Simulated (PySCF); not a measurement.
NMR shielding calculation, with input and output: GeSiPNH₆O₄

GeSiPNH₆O₄, computed with GIAO PBE0/pcSseg-1 NMR shielding, non-relativistic, gas phase (PySCF 2.14.0).

The geometry comes from this level: PBE0-D3(BJ)/def2-SVP. Figures and captions count atoms from 1; the log counts them from 0 in places.

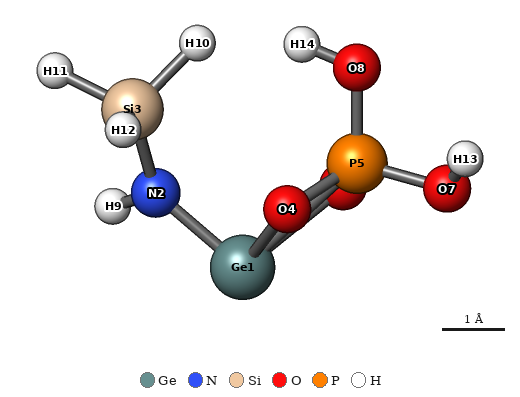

*The structure (ball-and-stick view, seen at a tilt; atoms are numbered from 1 in the order of the input). Sticks mark near contacts.*

The input
```
{"job": {"kind": "nmr", "xc": "PBE0", "basis": "pcSseg-1"}, "charge": 0, "multiplicity": 1}
Ge     1.361136    -0.138585    -1.665472
N      1.590474    -1.219149    -0.168230
Si     1.098472    -0.979747     1.479473
O      0.409032     1.246988    -0.522787
P     -1.018698     0.864099    -1.011877
O     -0.789067    -0.333581    -1.924011
O     -1.765145     2.038622    -1.783846
O     -2.002010     0.654105     0.230536
H      2.160101    -2.045754    -0.335031
H     -0.403684    -0.936391     1.621061
H      1.546933    -2.156023     2.284400
H      1.613133     0.269793     2.108510
H     -2.201759     2.662163    -1.189271
H     -1.604986     0.064024     0.896322
```

The first line tells a small driver script what to run in PySCF; the rest is the geometry in Å.

Machine: 1 CPU thread, shared host.

Run as:
```bash
OMP_NUM_THREADS=1 python <driver script> task.json out
```

What the program printed
```
coarse grid: 60912 points
cycle   1  E = -3065.7628224285  dE =  7.057e-01  |g| = 1.553e+00  |ddm| = 3.757e+00
cycle   2  E = -3065.3187852697  dE =  4.440e-01  |g| = 2.163e+00  |ddm| = 2.327e+00
cycle   3  E = -3066.0993415438  dE = -7.806e-01  |g| = 2.392e-01  |ddm| = 1.536e+00
cycle   4  E = -3066.1076088242  dE = -8.267e-03  |g| = 1.137e-01  |ddm| = 2.121e-01
cycle   5  E = -3066.1096705537  dE = -2.062e-03  |g| = 2.547e-02  |ddm| = 8.137e-02
cycle   6  E = -3066.1097618067  dE = -9.125e-05  |g| = 1.107e-02  |ddm| = 2.149e-02
cycle   7  E = -3066.1097835006  dE = -2.169e-05  |g| = 2.481e-03  |ddm| = 8.439e-03
cycle   8  E = -3066.1097843370  dE = -8.364e-07  |g| = 5.863e-04  |ddm| = 1.733e-03
final grid: 124952 points
cycle   9  E = -3066.1097994338  dE =  2.200e-08  |g| = 9.472e-04  |ddm| = 1.815e-03
cycle  10  E = -3066.1097990384  dE =  3.954e-07  |g| = 1.735e-03  |ddm| = 1.767e-03
cycle  11  E = -3066.1097995889  dE = -5.505e-07  |g| = 1.658e-04  |ddm| = 1.158e-03
cycle  12  E = -3066.1097995928  dE = -3.857e-09  |g| = 2.462e-05  |ddm| = 1.182e-04
cycle  13  E = -3066.1097995929  dE = -1.169e-10  |g| = 9.974e-06  |ddm| = 2.592e-05
```

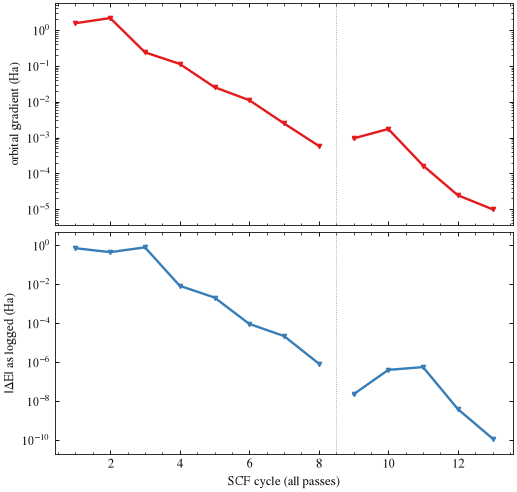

*Convergence of the self-consistent field: orbital gradient and size of the energy change against the SCF cycle. The dotted line marks the change from a coarse to the final integration grid.*

The first 8 cycles use a coarse grid, the final grid takes over at cycle 9, and the field converges after 13 cycles in all.

```
converged SCF energy = -3066.1097995929

GIAO shielding tensors (ppm)
atom      isotropic    diamagn.    paramagn.     s11        s22        s33       span
  0 Ge    1326.382    2753.293   -1426.911    809.112   1180.074   1989.961   1180.849
  1 N      176.667     327.589    -150.922     73.988    187.532    268.481    194.493
  2 Si     415.929     880.218    -464.288    378.996    403.262    465.529     86.533
  3 O      142.644     402.957    -260.313     88.258    127.197    212.477    124.219
  4 P      301.598     967.720    -666.122    258.614    280.698    365.483    106.869
  5 O      130.110     400.839    -270.728     78.879    129.568    181.884    103.004
  6 O      230.571     386.045    -155.473    182.479    212.271    296.964    114.485
  7 O      202.888     394.863    -191.976    150.829    188.361    269.473    118.644
  8 H       29.108      31.360      -2.251     23.324     26.541     37.459     14.135
  9 H       26.732      33.396      -6.664     21.937     28.076     30.182      8.245
 10 H       26.642      28.802      -2.159     23.216     24.468     32.243      9.027
 11 H       26.359      29.818      -3.459     23.280     24.174     31.624      8.344
 12 H       27.646      29.211      -1.566     19.645     23.248     40.045     20.400
 13 H       25.219      34.631      -9.412     15.105     22.630     37.923     22.818
```

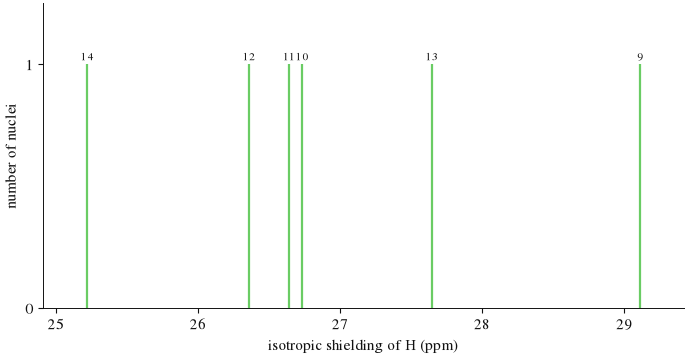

*Isotropic shieldings of the hydrogen nuclei in this fixed geometry, labelled by atom number; shielding grows to the right, so chemical shift grows to the left.*

The least shielded is H14 (25.2 ppm), the most shielded H9 (29.1 ppm).

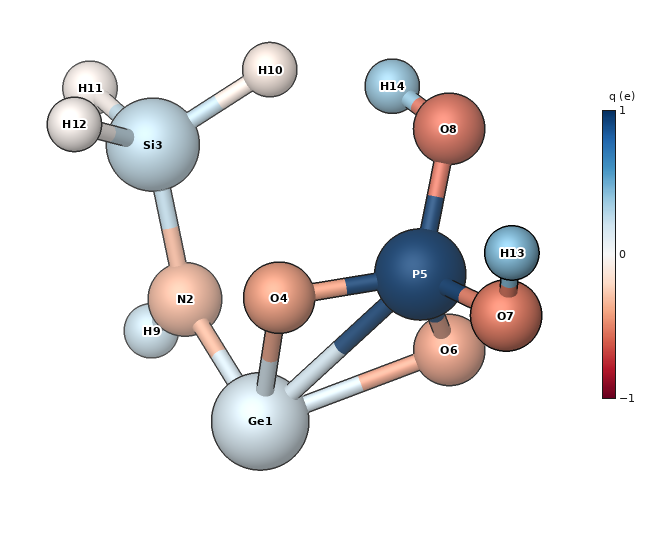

*ESP-fitted charges, as the colour of each atom (ball-and-stick view, seen at a tilt; atoms are numbered from 1 in the order of the input).*

By element: Ge +0.20, N −0.38, Si +0.28, O −0.57 to −0.43, P +0.98 and H −0.11 to +0.44 e.

Key numbers

| quantity | value |
| --- | --- |
| outcome | converged |
| total energy | −3066.109800 hartree |
| HOMO | −7.23 eV |
| LUMO | −0.78 eV |
| dipole moment | 1.81 D |
| isotropic shielding, Ge | 1326.4 ppm |
| isotropic shielding, N | 176.7 ppm |
| isotropic shielding, Si | 415.9 ppm |
| isotropic shielding, O | 130.1 to 230.6 ppm |
| isotropic shielding, P | 301.6 ppm |
| wall time | 30 s |
| peak memory | 1 GiB |

Remarks

Spin–orbit coupling is left out, which matters for the heavy atoms.

Hardware: one thread of AMD EPYC 7R43. The machine was shared with other jobs.
